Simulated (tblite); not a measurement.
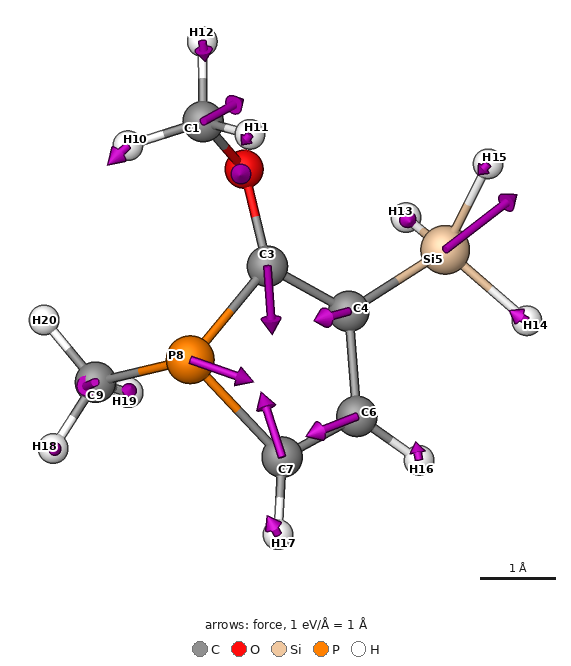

Starting geometry of C₆H₁₁OPSi with the computed forces as purple arrows. The picture is a ball-and-stick view, seen at a tilt.

All numbers below come from tblite 0.8.0, GFN2-xTB geometry optimisation, gas phase. 

### Is this structure relaxed? If not, where do the atoms go?

It isn't relaxed: the largest force vector, on the Si atom, is 1.53 eV/Å. The final displacements have little in common with the starting forces (cosine between the two patterns 0.11). The largest move after the best rigid fit is that of an H atom, 1.19 Å. By element the largest moves are H 1.19 Å, O 0.54 Å, C 0.39 Å, P 0.27 Å, Si 0.17 Å. Among the contacts that change: C–P 1.867 → 1.803 Å, C–P 1.875 → 1.835 Å, C–Si 1.834 → 1.873 Å, C–O 1.441 → 1.404 Å. Bond angles that change, for instance: Si–C–C 119.4° → 125.8°, C–O–C 113.2° → 116.9°, P–C–H 125.7° → 122.4°. Among other motions, torsion angles change about C–O by about 50°. After 177 geometry steps the energy has fallen by 0.277 eV.

Time and hardware: the GFN2-xTB geometry optimisation behind this (20 atoms in its input) took 2 s (wall time) on one thread of Intel Xeon Platinum 8375C, with a peak memory of 0.18 GiB. The host was shared with other jobs, which can slow a run.
